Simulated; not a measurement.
Molecular dynamics, with input and output: CH$_{5}$ClGaN

CH$_{5}$ClGaN, set up with RKS PBE0-D4/def2-SVP.

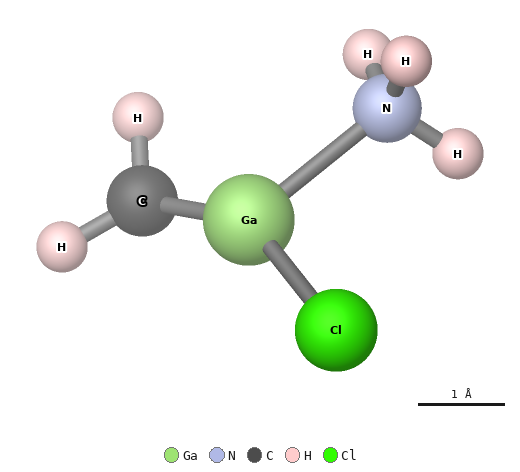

*The input geometry (ball-and-stick view, seen at a tilt). Sticks mark near contacts.*

Bond lengths as drawn: Cl–Ga 2.16 Å, C–Ga 1.81 Å, C–H 1.08 to 1.09 Å, Ga–N 2.11 Å and H–N 1.01 to 1.02 Å.

## Input file
```yaml
crystal:
  periodic: [false, false, false]
  atoms:
    - {symbol: Ga, position_ang: [-0.547983, 0.525499, 0.468079]}
    - {symbol: N, position_ang: [1.395088, -0.161869, 0.028683]}
    - {symbol: C, position_ang: [-1.756122, -0.280088, -0.604238]}
    - {symbol: H, position_ang: [1.363085, -0.757761, -0.792278]}
    - {symbol: Cl, position_ang: [-0.049030, 1.399406, 2.375255]}
    - {symbol: H, position_ang: [2.046796, 0.596346, -0.141917]}
    - {symbol: H, position_ang: [1.753000, -0.703990, 0.808678]}
    - {symbol: H, position_ang: [-1.404339, -0.625801, -1.573034]}
    - {symbol: H, position_ang: [-2.800396, 0.008159, -0.569227]}
basis:
  gaussian: {orbitals: def2-SVP}
hamiltonian: {xc: pbe0, dispersion: d4}
md: {n_steps: 30, timestep: 0.5, temperature: 100, ensemble: nve, seed: 129, temp: 10, initial_velocities: maxwell_boltzmann}
```

Run as:
```bash
dft run in.yaml --threads 4 --pin off --events-out ev --progress --plain --max-ram 9574MiB
```

## What the program printed
```
Error: YAML parse error: error: line 16 column 78: unknown field `temp`, expected one of timestep, n_steps, ensemble, temperature, temperature_schedule, friction, pressure, stress_2d, fix_cell, beads, quantum_up_to, nose_hoover, initial_velocities, initial_site_velocities, seed, constraints, density_extrapolation, masses
  --> <input>:16:66
   |
14 | …orbitals: def2-SVP}
15 | …{xc: pbe0, dispersion: d4}
16 | … 30, timestep: 0.5, temperature: 100, ensemble: nve, seed: 129, temp: 10, initial_velocities: maxwell_boltzmann}
   |                                                                  ^ unknown field `temp`, expected one of timestep, n_steps, ensemble, temperature, temperature_schedule, friction, pressure, stress_2d, fix_cell, beads, quantum_up_to, nose_hoover, initial_velocities, initial_site_velocities, seed, constraints, density_extrapolation, masses
```

## Outcome

| quantity | value |
| --- | --- |
| outcome | refused by the program |
| hardware | 4 threads of Arm Neoverse N1, 23 GiB of memory available, shared host |

This input holds a deliberate fault: misspelt key. The program refused the input: “YAML parse error: error: line 16 column 78: unknown field `temp`, expected one of timestep, n_steps, ensemble, temperature, temperature_schedule, friction, pressure, stress_2d, fix_cell, beads, quantum_up_to, nose_hoover, initial_velocities, initial_site_velocities, seed, constraints, density_extrapolation, masses --> …”

Timing: the run behind this (9 atoms in its input) lasted 0.05 s of wall time on 4 threads of Arm Neoverse N1. The machine was shared with other jobs. The program was a development build.
